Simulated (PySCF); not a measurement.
**triplet NSF3 at 6 levels**

Wanted: a comparison of 6 runs (U-r2SCAN/def2-SVPD, U-revPBE/def2-SVPD, UB3LYP/def2-SVPD, UBHLYP/def2-SVPD, UPBE/def2-SVPD, UPBE0/def2-SVPD) of triplet NSF3. The job is set up through a Python script.

The results are computed with PySCF 2.14.0.

1 further run of the same task is left out (set aside as unsound or not needed). Runs told in other sessions of the task aren't counted.

### 1 Starting point

The species is NSF3 (5 atoms), meant as a triplet with charge 0. As SMILES of the parent species, `N#S(F)(F)F`. Geometry: relaxed at GFN2-xTB. That shape belongs to the parent species and isn't relaxed for this state.

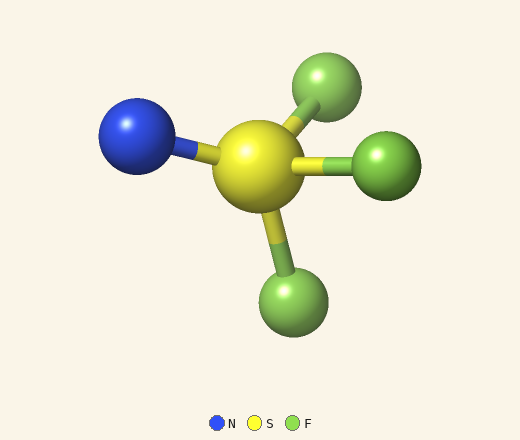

Viewed from a chosen angle; nitrogen blue, sulfur yellow, fluorine green.

### 2 A single-point energy at U-r2SCAN/def2-SVPD (run 1)

Contents of start.xyz:

```xyz
5

N     -0.358080    -0.004690     1.626160
S     -0.053300    -0.000320     0.245520
F      1.060160    -0.972240    -0.423820
F     -1.148560    -0.328830    -0.906480
F      0.499780     1.306070    -0.541380
```

Contents of run.py:

```python
from pyscf import gto, dft

mol = gto.M(
    atom='start.xyz',
    basis='def2-svpd',
    spin=2,
    verbose=4,
    charge=0,
    max_memory=1860,
)

mf = dft.UKS(mol, xc='r2scan')
mf.grids.level = 5
mf.conv_tol = 1e-10
mf.kernel()
if not mf.converged:
    mf = mf.newton().run(mf.mo_coeff, mf.mo_occ)

etot = mf.e_tot
print(f'total energy: {etot:.8f} hartree')
```

Launch:

```
OMP_NUM_THREADS=1 python run.py
```

The program printed:

```text
<dir> SyntaxWarning: invalid escape sequence '\W'
  S = {(paw_set(r)[0], bool(re.search(r"spin_orbit\W+true|paw_fr", str((r.get("files") or {}).get("input") or "")) or re.search("(?i)spin.orbit\W+(value\W+)?(true|yes)|value\W+spin-orbit", json.dumps(r.get("inputs"), default=str)))) for r in records}

PySCF version 2.14.0

[... 64 lines left out ...]
[... the frontier-level lines of each cycle are left out ...]
[... 29 lines left out ...]
[... 29 lines left out ...]
[... 29 lines left out ...]
[... 29 lines left out ...]
[... 29 lines left out ...]
[... 29 lines left out ...]
[... 1 line left out ...]
cycle= 32 E= -751.59844854067  delta_E= -7.43e-09  |g|= 1.01e-05  |ddm|= 0.00241


cycle= 33 E= -751.598448542913  delta_E= -2.24e-09  |g|= 9.59e-06  |ddm|= 0.00177


cycle= 34 E= -751.5984485429  delta_E= 1.32e-11  |g|= 5.1e-06  |ddm|= 9.23e-05


Extra cycle  E= -751.598448542841  delta_E= 5.93e-11  |g|= 1.29e-05  |ddm|= 3.01e-05
converged SCF energy = -751.598448542841  <S^2> = 2.0061235  2S+1 = 3.0040795
total energy: -751.59844854 hartree
```

It took 2.3 min on 1 thread of AMD EPYC 7R43 (Zen 3), shared host; peak memory 0.68 GiB.

### 3 The energy at U-revPBE/def2-SVPD (run 2)

Contents of calc.py:

```python
from pyscf import gto, dft

mol = gto.M(
    atom='''
N     -0.676673    -0.008863     3.072997
S     -0.100722    -0.000605     0.463966
F      2.003412    -1.837267    -0.800904
F     -2.170464    -0.621399    -1.712999
F      0.944447     2.468115    -1.023060
''',
    max_memory=1860,
    basis='def2-svpd',
    spin=2,
    charge=0,
    verbose=4,
    unit='bohr',
)

mf = dft.UKS(mol)
mf.xc = 'revpbe'
mf.conv_tol = 1e-10
mf.grids.level = 5
mf.kernel()
if not mf.converged:
    mf = mf.newton().run(mf.mo_coeff, mf.mo_occ)

e_tot = mf.e_tot
print('E = %.10f Eh' % e_tot)
```

Launch:

```
OMP_NUM_THREADS=1 python calc.py
```

The program printed:

```text
<dir> SyntaxWarning: invalid escape sequence '\W'
  S = {(paw_set(r)[0], bool(re.search(r"spin_orbit\W+true|paw_fr", str((r.get("files") or {}).get("input") or "")) or re.search("(?i)spin.orbit\W+(value\W+)?(true|yes)|value\W+spin-orbit", json.dumps(r.get("inputs"), default=str)))) for r in records}

PySCF version 2.14.0

[... 75 lines left out ...]
[... the frontier-level lines of each cycle are left out ...]
[... 29 lines left out ...]
[... 29 lines left out ...]
[... 29 lines left out ...]
[... 29 lines left out ...]
[... 29 lines left out ...]
[... 1 line left out ...]
cycle= 29 E= -751.603333663507  delta_E= -3.54e-10  |g|= 7.25e-06  |ddm|= 0.00196


cycle= 30 E= -751.603333663638  delta_E= -1.31e-10  |g|= 3.32e-06  |ddm|= 0.000746


cycle= 31 E= -751.603333663643  delta_E= -5.23e-12  |g|= 6.61e-07  |ddm|= 0.000134


Extra cycle  E= -751.603333663647  delta_E= -4.09e-12  |g|= 1.88e-06  |ddm|= 5.66e-06
converged SCF energy = -751.603333663647  <S^2> = 2.0026693  2S+1 = 3.001779
E = -751.6033336636 Eh
```

Wall time 62 s (1 thread of AMD EPYC 7R43 (Zen 3), shared host); peak memory 0.65 GiB.

Runs 3 to 5 aren't shown in full; the table further down has their settings and results.

### 4 A single-point energy at UPBE0/def2-SVPD (run 6)

Contents of input.xyz:

```xyz
5
F3NS
N     -0.358080    -0.004690     1.626160
S     -0.053300    -0.000320     0.245520
F      1.060160    -0.972240    -0.423820
F     -1.148560    -0.328830    -0.906480
F      0.499780     1.306070    -0.541380
```

Contents of calc.py:

```python
from pyscf import gto, dft

mol = gto.M(
    atom='input.xyz',
    basis='def2-svpd',
    max_memory=1860,
    verbose=3,
    spin=2,
)

ks = dft.UKS(mol, xc='pbe0')
ks.conv_tol = 1e-10
ks.grids.level = 5
ks.kernel()
if not ks.converged:
    ks = ks.newton().run(ks.mo_coeff, ks.mo_occ)

e_final = ks.e_tot
print(f'total energy: {e_final:.8f} hartree')
```

Launch:

```
OMP_NUM_THREADS=1 python calc.py
```

The program printed:

```text
<dir> SyntaxWarning: invalid escape sequence '\W'
  S = {(paw_set(r)[0], bool(re.search(r"spin_orbit\W+true|paw_fr", str((r.get("files") or {}).get("input") or "")) or re.search("(?i)spin.orbit\W+(value\W+)?(true|yes)|value\W+spin-orbit", json.dumps(r.get("inputs"), default=str)))) for r in records}

WARN: HOMO -0.0997609943377173 >= LUMO -0.35837293885378

WARN: HOMO -0.21828867231183 >= LUMO -0.340792043988407

WARN: HOMO -0.212038039653546 >= LUMO -0.291700645513983

WARN: HOMO -0.195581625378353 >= LUMO -0.297175537133268

WARN: HOMO -0.192803456899142 >= LUMO -0.281176400813274

WARN: HOMO -0.19639910023451 >= LUMO -0.28305236597314

WARN: HOMO -0.196314455151745 >= LUMO -0.282311697345358

WARN: HOMO -0.196201399709621 >= LUMO -0.28183481582735

WARN: HOMO -0.196277333666536 >= LUMO -0.281987821042984

WARN: HOMO -0.196252075159774 >= LUMO -0.281965348926884

WARN: HOMO -0.196253328682487 >= LUMO -0.281960603247537

WARN: HOMO -0.196260739055423 >= LUMO -0.281963023167724

WARN: HOMO -0.196255688686426 >= LUMO -0.281965534332901

WARN: HOMO -0.196258710024866 >= LUMO -0.281963999892978

WARN: HOMO -0.196258335244207 >= LUMO -0.281961833628248

WARN: HOMO -0.196258128282069 >= LUMO -0.281960553056922

WARN: HOMO -0.196258670415456 >= LUMO -0.281961454694883

WARN: HOMO -0.196258515727392 >= LUMO -0.28196102022482

WARN: HOMO -0.19625831103431 >= LUMO -0.281960674842165

WARN: HOMO -0.196259208653929 >= LUMO -0.281961305947064

WARN: HOMO -0.196258351330642 >= LUMO -0.281960584488142

WARN: HOMO -0.196259270146855 >= LUMO -0.281942329379417

WARN: HOMO -0.196259357156226 >= LUMO -0.281938679072973

WARN: HOMO -0.196259398240199 >= LUMO -0.281948534075592

WARN: HOMO -0.196258508163189 >= LUMO -0.281934168378601

WARN: HOMO -0.196260360757868 >= LUMO -0.281773548328401

WARN: HOMO -0.196259920533921 >= LUMO -0.281894004681876

WARN: HOMO -0.196260216273708 >= LUMO -0.281720087450317

WARN: HOMO -0.196259426998342 >= LUMO -0.281969413560235

WARN: HOMO -0.196260286258721 >= LUMO -0.281943482088147

WARN: HOMO -0.196260678178191 >= LUMO -0.281805092906688

WARN: HOMO -0.196260465742614 >= LUMO -0.281899759428753

WARN: HOMO -0.19626031470619 >= LUMO -0.281887601113615

WARN: HOMO -0.196260492986985 >= LUMO -0.281946768636371

WARN: HOMO -0.196260512724236 >= LUMO -0.281938443720347

WARN: HOMO -0.196260319356948 >= LUMO -0.2819590582825

WARN: HOMO -0.196260398706402 >= LUMO -0.281957458478877

WARN: HOMO -0.196260479777982 >= LUMO -0.281950420183617

WARN: HOMO -0.196260450178267 >= LUMO -0.281950485957961

WARN: HOMO -0.196260441542434 >= LUMO -0.281950685879067

converged SCF energy = -751.285316446377  <S^2> = 2.0068749  2S+1 = 3.0045798
total energy: -751.28531645 hartree
```

It took 82 s on 1 thread of AMD EPYC 7R43 (Zen 3), shared host; peak memory 0.65 GiB.

### 5 All runs side by side

```tsv
run	level	energy (Eh)	dipole moment (D)	HOMO energy (eV)	⟨S²⟩	wall time
1	U-r2SCAN/def2-SVPD	-751.598449	0.58	-4.23	2.006	2.3 min
2	U-revPBE/def2-SVPD	-751.603334	0.46	-3.99	2.003	62 s
3	UB3LYP/def2-SVPD	-751.778221	0.76	-5.23	2.006	1.7 min
4	UBHLYP/def2-SVPD	-751.594069	1.01	-6.66	2.015	100 s
5	UPBE/def2-SVPD	-751.290543	0.45	-4.08	2.002	56 s
6	UPBE0/def2-SVPD	-751.285316	0.78	-5.34	2.007	82 s
```

### 6 What came out

| quantity | value |
| --- | --- |
| run 6: total energy | -751.28532 Eh |
| run 6: dipole moment | 0.78 D |
| run 6: HOMO energy (highest over α and β) | -5.34 eV |
| run 6: ⟨S²⟩ | 2.007 |

In words: The dipole moment (its size) runs from 0.45 D (UPBE/def2-SVPD) to 1.01 D (UBHLYP/def2-SVPD). Totals of different functionals can't be ranked against each other. All runs together took 9 min, the longest 2.3 min.
